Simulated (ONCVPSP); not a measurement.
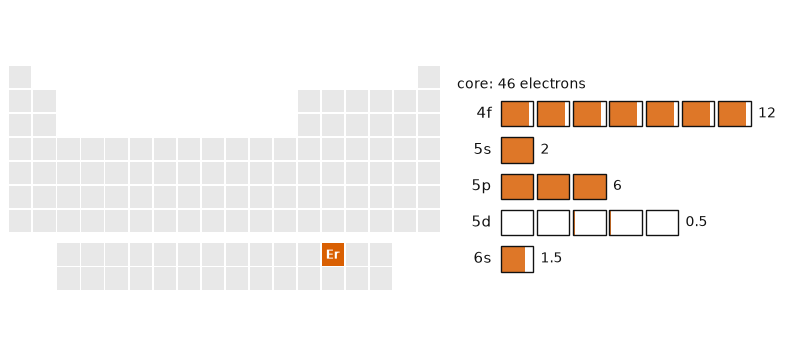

Left, the place of erbium in the periodic table; right, the valence shells of the reference configuration: a box for each of the 2l + 1 orbitals, shaded by the share of the shell that is filled, with the electron count at the right.

Pseudopotential generation for Er (part 1 of 2)

- system: erbium (Er, Z = 68), core [Kr] 4d10, reference valence 4f12 5s2 5p6 5d0.5 6s1.5, valence charge 22.
- method: ONCV potential, LDA (Perdew-Wang 92), fully relativistic, made with ONCVPSP 4.0.1

## Input
```
# ATOM AND REFERENCE CONFIGURATION
# atsym  z   nc   nv     iexc    psfile
  Er 68.00    9    5  -001012      upf
#
#   n    l    f
    1    0    2.00
    2    0    2.00
    2    1    6.00
    3    0    2.00
    3    1    6.00
    3    2   10.00
    4    0    2.00
    4    1    6.00
    4    2   10.00
    4    3   12.00
    5    0    2.00
    5    1    6.00
    5    2    0.50
    6    0    1.50
#
# PSEUDOPOTENTIAL AND OPTIMIZATION
# lmax
    3
#
#   l,   rc,      ep,       ncon, nbas, qcut
    0    2.30    0.00    4    8    4.30
    1    1.80    0.00    4    7    8.40
    2    2.35    0.00    4    8    4.00
    3    1.35    0.00    5    9   11.40
#
# LOCAL POTENTIAL
# lloc, lpopt,  rc(5),   dvloc0
    4    5    1.00    2.00
#
# VANDERBILT-KLEINMAN-BYLANDER PROJECTORs
# l, nproj, debl
    0    3    0.80
    1    2    2.20
    2    2    1.50
    3    3    2.80
#
# MODEL CORE CHARGE
# icmod, fcfact, rcfact
    1    0.25    0.00
#
# LOG DERIVATIVE ANALYSIS
# epsh1, epsh2, depsh
   -3.00    5.00    0.02
#
# OUTPUT GRID
# rlmax, drl
    6.00    0.01
#
# TEST CONFIGURATIONS
# ncnf
    4
# nvcnf
#   n    l    f
    5
    4    3   12.00
    5    0    2.00
    5    1    6.00
    5    2    0.00
    6    0    2.00
#
    5
    4    3   12.00
    5    0    2.00
    5    1    6.00
    5    2    0.00
    6    0    1.00
#
    5
    4    3   12.00
    5    0    2.00
    5    1    6.00
    5    2    0.00
    6    0    0.00
#
    5
    4    3   11.00
    5    0    2.00
    5    1    6.00
    5    2    0.00
    6    0    0.00
#
```

Hardware: 1 CPU thread, shared host.

Launched with:
```bash
oncvpspr.x < Er.dat > Er.out
```

## Log (extracts)
```
ONCVPSP  (Optimized Norm-Conservinng Vanderbilt PSeudopotential)
relativistic version 4.0.1

#   n    l    f        energy (Ha)
    1    0    2.00    -2.1041610D+03
    2    0    2.00    -3.5332149D+02
    2    1    6.00    -3.0297531D+02    -3.3663345D+02
    3    0    2.00    -7.9134483D+01
    3    1    6.00    -6.4732774D+01    -7.1799464D+01
    3    2   10.00    -5.0603339D+01    -5.2149114D+01
    4    0    2.00    -1.5578134D+01
    4    1    6.00    -1.1050490D+01    -1.2648330D+01
    4    2   10.00    -5.9308688D+00    -6.2212348D+00
    4    3   12.00    -9.3048883D-02    -1.3292953D-01
    5    0    2.00    -1.8940090D+00
    5    1    6.00    -9.0496604D-01    -1.1029949D+00
    5    2    0.50    -3.2477405D-02    -3.9064461D-02
    6    0    1.50    -1.4369424D-01

Reference configufation results
  iterations    37
  all-electron total energy (Ha)   -1.30913852D+04

Begin loop to  construct optimized pseudo wave functions
and semi-local pseudopoentials for all angular momenta

   Wellstate for l =  0  n =  7 kap= -1
     eigenvalue =   0.6563
     asymptotic potential =   1.1563
     half-point radius =  5.1081

Calculating optimized projector #   1

 for l=   0

    Fraction of norm inside rc  0.979932
    Optimizing pswf for qcut=   4.30 a_B^-1,  ecut=   9.23 Ha
    Residual kinetic energy error=  2.51D-05 Ha

    Energy error per electron        Cutoff
         Ha          eV             Ha
         0.01000     0.27211        3.40
         0.00100     0.02721        4.50
         0.00010     0.00272        6.10
         0.00001     0.00027       20.83

Calculating optimized projector #   2

 for l=   0

    Fraction of norm inside rc  0.086405
    Optimizing pswf for qcut=   4.30 a_B^-1,  ecut=   9.23 Ha
    Residual kinetic energy error=  7.80D-05 Ha

    Energy error per electron        Cutoff
         Ha          eV             Ha
         0.01000     0.27211        2.54
         0.00100     0.02721        4.07
         0.00010     0.00272        8.93
         0.00001     0.00027       32.99

Calculating optimized projector #   3

 for l=   0

    Fraction of norm inside rc  0.156417
    Optimizing pswf for qcut=   4.30 a_B^-1,  ecut=   9.23 Ha
    Residual kinetic energy error=  3.41D-04 Ha

    Energy error per electron        Cutoff
         Ha          eV             Ha
         0.01000     0.27211        3.23
         0.00100     0.02721        7.59
         0.00010     0.00272       12.19
         0.00001     0.00027       27.59

   Wellstate for l =  1  n =  7 kap= -2
     eigenvalue =   1.2950
     asymptotic potential =   1.7950
     half-point radius =  4.3686

Calculating optimized projector #   1

 for l=   1

    Fraction of norm inside rc  0.728176
    Optimizing pswf for qcut=   8.41 a_B^-1,  ecut=  35.35 Ha
    Residual kinetic energy error=  1.03D-07 Ha

    Energy error per electron        Cutoff
         Ha          eV             Ha
         0.01000     0.27211       14.41
         0.00100     0.02721       20.71
         0.00010     0.00272       25.31
         0.00001     0.00027       28.79

Calculating optimized projector #   2

 for l=   1

    Fraction of norm inside rc  0.073935
    Optimizing pswf for qcut=   8.41 a_B^-1,  ecut=  35.35 Ha
    Residual kinetic energy error=  1.62D-07 Ha

    Energy error per electron        Cutoff
         Ha          eV             Ha
         0.01000     0.27211       12.56
         0.00100     0.02721       20.39
         0.00010     0.00272       25.70
         0.00001     0.00027       29.63

   Wellstate for l =  1  n =  7 kap=  1
     eigenvalue =   1.0970

Calculating optimized projector #   1

 for l=   1

    Fraction of norm inside rc  0.799666
    Optimizing pswf for qcut=   8.41 a_B^-1,  ecut=  35.35 Ha
    Residual kinetic energy error=  1.23D-07 Ha

    Energy error per electron        Cutoff
         Ha          eV             Ha
         0.01000     0.27211       13.36
         0.00100     0.02721       20.60
         0.00010     0.00272       25.38
         0.00001     0.00027       28.91

Calculating optimized projector #   2

 for l=   1

    Fraction of norm inside rc  0.074852
    Optimizing pswf for qcut=   8.41 a_B^-1,  ecut=  35.35 Ha
    Residual kinetic energy error=  2.89D-07 Ha

    Energy error per electron        Cutoff
         Ha          eV             Ha
         0.01000     0.27211        7.81
         0.00100     0.02721       20.42
         0.00010     0.00272       26.03
         0.00001     0.00027       30.11

   Wellstate for l =  2  n =  7 kap= -3
     eigenvalue =   1.4675
     asymptotic potential =   1.9675
     half-point radius =  4.9953

Calculating optimized projector #   1

 for l=   2

    Fraction of norm inside rc  0.275019
    Optimizing pswf for qcut=   4.01 a_B^-1,  ecut=   8.02 Ha
    Residual kinetic energy error=  5.92D-04 Ha

    Energy error per electron        Cutoff
         Ha          eV             Ha
         0.01000     0.27211        5.22
         0.00100     0.02721        7.50
         0.00010     0.00272       21.53
         0.00001     0.00027       40.93

Calculating optimized projector #   2

 for l=   2

    Fraction of norm inside rc  0.135068
    Optimizing pswf for qcut=   4.01 a_B^-1,  ecut=   8.02 Ha
    Residual kinetic energy error=  4.69D-03 Ha

    Energy error per electron        Cutoff
         Ha          eV             Ha
         0.01000     0.27211        7.16
         0.00100     0.02721        9.58
         0.00010     0.00272       17.96
         0.00001     0.00027       40.66

   Wellstate for l =  2  n =  7 kap=  2
     eigenvalue =   1.4609

Calculating optimized projector #   1

 for l=   2

    Fraction of norm inside rc  0.312640
    Optimizing pswf for qcut=   4.01 a_B^-1,  ecut=   8.02 Ha
    Residual kinetic energy error=  8.47D-04 Ha

    Energy error per electron        Cutoff
         Ha          eV             Ha
         0.01000     0.27211        5.54
         0.00100     0.02721        7.85
         0.00010     0.00272       25.89
         0.00001     0.00027       41.91

Calculating optimized projector #   2

 for l=   2

    Fraction of norm inside rc  0.135303
    Optimizing pswf for qcut=   4.01 a_B^-1,  ecut=   8.02 Ha
    Residual kinetic energy error=  5.74D-03 Ha

    Energy error per electron        Cutoff
         Ha          eV             Ha
         0.01000     0.27211        7.37
         0.00100     0.02721        9.83
         0.00010     0.00272       20.40
         0.00001     0.00027       42.15

   Wellstate for l =  3  n =  6 kap= -4
     eigenvalue =   2.7070
     asymptotic potential =   3.2070
     half-point radius =  3.2279

   Wellstate for l =  3  n =  7 kap= -4
     eigenvalue =   5.5070
     asymptotic potential =   6.0070
     half-point radius =  2.9571

Calculating optimized projector #   1

 for l=   3

    Fraction of norm inside rc  0.870284
    Optimizing pswf for qcut=  11.39 a_B^-1,  ecut=  64.87 Ha
    Residual kinetic energy error=  3.05D-03 Ha

    Energy error per electron        Cutoff
         Ha          eV             Ha
         0.01000     0.27211       59.69
         0.00100     0.02721      116.54
         0.00010     0.00272      196.86

Calculating optimized projector #   2

 for l=   3

    Fraction of norm inside rc  0.084593
    Optimizing pswf for qcut=  11.39 a_B^-1,  ecut=  64.87 Ha
    Residual kinetic energy error=  3.65D-03 Ha

    Energy error per electron        Cutoff
         Ha          eV             Ha
         0.01000     0.27211       59.85
         0.00100     0.02721       94.16
         0.00010     0.00272      208.75
         0.00001     0.00027      234.44

Calculating optimized projector #   3

 for l=   3

    Fraction of norm inside rc  0.111709
    Optimizing pswf for qcut=  11.39 a_B^-1,  ecut=  64.87 Ha
    Residual kinetic energy error=  1.36D-02 Ha

    Energy error per electron        Cutoff
         Ha          eV             Ha
         0.01000     0.27211       66.32
         0.00100     0.02721       99.02
         0.00010     0.00272      180.77
         0.00001     0.00027      273.11

   Wellstate for l =  3  n =  6 kap=  3
     eigenvalue =   2.6671

   Wellstate for l =  3  n =  7 kap=  3
     eigenvalue =   5.5019

Calculating optimized projector #   1

 for l=   3

    Fraction of norm inside rc  0.881574
    Optimizing pswf for qcut=  11.39 a_B^-1,  ecut=  64.87 Ha
    Residual kinetic energy error=  3.07D-03 Ha

    Energy error per electron        Cutoff
         Ha          eV             Ha
         0.01000     0.27211       59.90
         0.00100     0.02721      115.97
         0.00010     0.00272      186.87

Calculating optimized projector #   2

 for l=   3

    Fraction of norm inside rc  0.085367
    Optimizing pswf for qcut=  11.39 a_B^-1,  ecut=  64.87 Ha
    Residual kinetic energy error=  3.79D-03 Ha

    Energy error per electron        Cutoff
         Ha          eV             Ha
         0.01000     0.27211       60.02
         0.00100     0.02721       95.27
         0.00010     0.00272      209.80
         0.00001     0.00027      234.93

Calculating optimized projector #   3

 for l=   3

    Fraction of norm inside rc  0.112717
    Optimizing pswf for qcut=  11.39 a_B^-1,  ecut=  64.87 Ha
    Residual kinetic energy error=  1.41D-02 Ha

    Energy error per electron        Cutoff
         Ha          eV             Ha
         0.01000     0.27211       66.50
         0.00100     0.02721       99.52
         0.00010     0.00272      183.03
         0.00001     0.00027      274.08

Construct Vanderbilt / Kleinmman-Bylander projectors

B matrix Hermiticity error, ll=  0  kap= -1
   1   2    1.4893D-04
   1   3   -2.7763D-04
   2   3    2.8579D-05

  Orthonormal projector coefficients  1.6179E+01  4.0880E+00  8.7138E-01

B matrix Hermiticity error, ll=  1  kap= -2
   1   2   -2.2820D-04

  Orthonormal projector coefficients  1.2103E+01  1.3315E+00

B matrix Hermiticity error, ll=  1  kap=  1
   1   2   -2.6302D-04

  Orthonormal projector coefficients  1.2077E+01  1.4642E+00

B matrix Hermiticity error, ll=  2  kap= -3
   1   2   -6.5688D-05

  Orthonormal projector coefficients -1.0240E+01  4.0399E+00

B matrix Hermiticity error, ll=  2  kap=  2
   1   2   -7.0393D-05

  Orthonormal projector coefficients -4.9022E+00  4.7370E+00

B matrix Hermiticity error, ll=  3  kap= -4
   1   2   -5.4815D-04
   1   3    8.7293D-04
   2   3    2.4560D-04

  Orthonormal projector coefficients -4.9145E+01 -1.5837E+01 -6.7060E+00

B matrix Hermiticity error, ll=  3  kap=  3
   1   2   -5.6069D-04
   1   3    8.9506D-04
   2   3    2.4705D-04

  Orthonormal projector coefficients -4.9246E+01 -1.5944E+01 -6.7868E+00

 Orthonormal scalar projector coefficients, l =  1
  1.2072E+01  1.3919E+00  6.3372E-03  3.7583E-04

 Orthonormal spin-orbit projector coefficients, l =  1
 -7.6457E-01  6.6215E-01  3.9727E-02 -7.9592E-03

 Orthonormal scalar projector coefficients, l =  2
 -8.0160E+00  4.2346E+00 -5.0322E-03  2.3215E-04

 Orthonormal spin-orbit projector coefficients, l =  2
 -2.4637E+00  4.3939E-02  1.5969E-02 -1.0196E-02

 Orthonormal scalar projector coefficients, l =  3
 -4.9188E+01 -1.5883E+01 -6.7407E+00 -1.0653E-04 -2.4392E-06 -6.5124E-07

 Orthonormal spin-orbit projector coefficients, l =  3
  6.0628E-02  2.9170E-02 -2.8988E-02  2.2161E-02 -3.9733E-04 -7.3116E-05

Model core correction analysis
  based on d2Exc/dn_idn_j

d2excae - all-electron derivatives

   -1.659567D-02   -9.512098D-03   -7.097252D-03   -1.375895D-03
   -6.205090D-04
   -9.512045D-03   -1.826946D-02   -1.579039D-02   -3.519112D-03
   -9.737047D-04
   -7.097210D-03   -1.579039D-02   -1.553838D-02   -4.580134D-03
   -1.157155D-03
   -1.375892D-03   -3.519133D-03   -4.580176D-03   -2.262892D-03
   -7.280645D-04
   -6.205096D-04   -9.737106D-04   -1.157166D-03   -7.280726D-04
   -3.611113D-04

d2excps - pseudofunction derivatives with no core correction

   -3.570972D-02   -2.215357D-02   -1.257265D-02   -1.964567D-03
   -1.391736D-03
   -2.215364D-02   -2.409326D-02   -1.874894D-02   -4.289054D-03
   -1.470202D-03
   -1.257260D-02   -1.874879D-02   -2.154476D-02   -6.420685D-03
   -1.423307D-03
   -1.964561D-03   -4.289080D-03   -6.420834D-03   -3.196943D-03
   -9.779475D-04
   -1.391758D-03   -1.470309D-03   -1.423343D-03   -9.779752D-04
   -5.093231D-04

rms 2nd derivative error    5.810061E-03

Polynomial model core charge

d2excps - pseudofunction derivatives with core correction

   -2.468756D-02   -1.616595D-02   -1.057964D-02   -1.820456D-03
   -9.894396D-04
   -1.616594D-02   -1.812104D-02   -1.714972D-02   -4.141956D-03
   -1.049707D-03
   -1.057953D-02   -1.714954D-02   -2.047198D-02   -6.293432D-03
   -1.345159D-03
   -1.820445D-03   -4.141975D-03   -6.293572D-03   -3.177024D-03
   -9.719749D-04
   -9.894430D-04   -1.049711D-03   -1.345194D-03   -9.720026D-04
   -4.776583D-04

rms 2nd derivative error    2.930548E-03

Pseudoatom total energy -185.183462

Diagnostic tests using Vanderbilt-Kleinman-Bylander pseudopotentials
  relativistic with J = L +/- 1/2 projectors

   l  kap   rcore       rmatch      e in        delta e    norm test   slope test

   0  -1   2.3109380   2.3811031  -1.8940090   0.0000007   1.0001623   1.0001496
   0  -1   2.3109380   2.3811031  -0.1436942   0.0000006   1.0000181   1.0000164
   0  -1   2.3109380   2.3811031   0.6563058   0.0000003   1.0001915   1.0001915

   1  -2   1.8083025   1.8632065  -0.9049660  -0.0000062   1.0000946   1.0001120
   1   1   1.8083025   1.8632065  -1.1029949  -0.0000011   1.0001125   1.0001152
   1  -2   1.8083025   1.8632065   1.2950340   0.0000164   1.0003492   1.0003492
   1   1   1.8083025   1.8632065   1.2517094   0.0000267   1.0003351   1.0003351

   2  -3   2.3527850   2.4242206  -0.0324774   0.0000019   1.0000294   1.0002863
   2   2   2.3527850   2.4242206  -0.0390645   0.0000018   1.0000266   0.9999529
   2  -3   2.3527850   2.4242206   1.4675226   0.0000238   1.0002418   1.0002418
   2   2   2.3527850   2.4242206   1.4575234  -0.0000030   1.0001492   1.0001492

   3  -4   1.3569630   1.3981634  -0.0930489  -0.0000073   1.0003359   1.0003665
   3   3   1.3569630   1.3981634  -0.1329295   0.0000079   1.0003649   1.0003073
   3  -4   1.3569630   1.3981634   2.7069511   0.0001091   1.0004227   1.0004227
   3   3   1.3569630   1.3981634   2.7019401   0.0001331   1.0004185   1.0004185
   3  -4   1.3569630   1.3981634   5.5069511   0.0001392   1.0005303   1.0005303
   3   3   1.3569630   1.3981634   5.5016602   0.0001501   1.0005323   1.0005323

Diagnostic tests using Vanderbilt-Kleinman-Bylander pseudopotentials
  relativistic with scalar and spin-orbit non-local projectors

   l  kap   rcore       rmatch      e in        delta e    norm test   slope test

   0  -1   2.3109380   2.3811031  -1.8940090   0.0000007   1.0001623   1.0001496
   0  -1   2.3109380   2.3811031  -0.1436942   0.0000006   1.0000181   1.0000164
   0  -1   2.3109380   2.3811031   0.6563058   0.0000003   1.0001915   1.0001915

   1  -2   1.8083025   1.8632065  -0.9049660  -0.0008126   1.0001924   0.9992211
   1   1   1.8083025   1.8632065  -1.1029949  -0.0008224   1.0002057   0.9994981
   1  -2   1.8083025   1.8632065   1.2950340  -0.0003676   1.0001241   1.0001241
   1   1   1.8083025   1.8632065   1.2517094  -0.0001079   1.0001914   1.0001914

   2  -3   2.3527850   2.4242206  -0.0324774   0.0006820   1.0044791   1.0866430
   2   2   2.3527850   2.4242206  -0.0390645   0.0007927   1.0038919   1.0521990
   2  -3   2.3527850   2.4242206   1.4675226   0.0028923   1.0012348   1.0012348
   2   2   2.3527850   2.4242206   1.4575234   0.0027232   1.0012247   1.0012247

   3  -4   1.3569630   1.3981634  -0.0930489  -0.0000070   1.0003360   1.0003668
   3   3   1.3569630   1.3981634  -0.1329295   0.0000082   1.0003650   1.0003077
   3  -4   1.3569630   1.3981634   2.7069511   0.0001093   1.0004227   1.0004227
   3   3   1.3569630   1.3981634   2.7019401   0.0001334   1.0004184   1.0004184
   3  -4   1.3569630   1.3981634   5.5069511   0.0001397   1.0005303   1.0005303
   3   3   1.3569630   1.3981634   5.5016602   0.0001506   1.0005322   1.0005322

Ghost test for J = L + 1/2

 Testing for bound ghosts
   n   l    E NL Schr. Eq   E Basis Diag.   E Cutoff

   1   0       -1.894008       -1.894005     65.84
   2   0       -0.143694       -0.123425     65.84

   2   1       -0.904972       -0.904822     68.19

       2                       -2.116447     62.04  WARNING - GHOST(-)
   3   2       -0.032475       -0.016457     62.04

   4   3       -0.093056       -0.090952    331.97

 Testing for highly-localized positive-energy ghosts
       l    <radius>/rc     E Basis Diag.   E Cutoff

       0        0.168623        0.860694     65.84  WARNING - GHOST(+)

       1        0.806070        7.153786     68.19  WARNING - GHOST(+)

Ghost test for J = L - 1/2

 Testing for bound ghosts
   n   l    E NL Schr. Eq   E Basis Diag.   E Cutoff

   1   0       -1.894008       -1.894005     65.84
   2   0       -0.143694       -0.123425     65.84

   2   1       -1.102996       -1.102948     68.19

   3   2       -0.039063       -0.025563     62.04

   4   3       -0.132922       -0.131285    331.97

 Testing for highly-localized positive-energy ghosts
       l    <radius>/rc     E Basis Diag.   E Cutoff

       0        0.168623        0.860694     65.84  WARNING - GHOST(+)

       1        0.718266        7.965297     68.19  WARNING - GHOST(+)

       2        0.329448        3.412973     62.04  WARNING - GHOST(+)

Test configuration 0

   n   l kap    f        eae           eps        diff
   1   0  -1  2.0000-2104.16097343
   2   0  -1  2.0000 -353.32148616
   2   1  -2  4.0000 -302.97531244
   2   1   1  2.0000 -336.63345438
   3   0  -1  2.0000  -79.13448278
   3   1  -2  4.0000  -64.73277370
   3   1   1  2.0000  -71.79946405
   3   2  -3  6.0000  -50.60333886
   3   2   2  4.0000  -52.14911363
   4   0  -1  2.0000  -15.57813427
   4   1  -2  4.0000  -11.05048968
   4   1   1  2.0000  -12.64833024
   4   2  -3  6.0000   -5.93086877
   4   2   2  4.0000   -6.22123480
   4   3  -4  6.8571   -0.09304888   -0.09305614   -7.26E-06
   4   3   3  5.1429   -0.13292953   -0.13292161    7.92E-06
   5   0  -1  2.0000   -1.89400903   -1.89400828    7.48E-07
   5   1  -2  4.0000   -0.90496604   -0.90497223   -6.18E-06
   5   1   1  2.0000   -1.10299491   -1.10299599   -1.08E-06
   5   2  -3  0.3000   -0.03247740   -0.03247549    1.92E-06
   5   2   2  0.2000   -0.03906446   -0.03906266    1.80E-06
   6   0  -1  1.5000   -0.14369424   -0.14369363    6.01E-07
```

(Continued in part 2.) Outcome of the run: generated, with a ghost state.

The ONCVPSP run behind this took 13 s of wall time on one thread (processor not recorded).
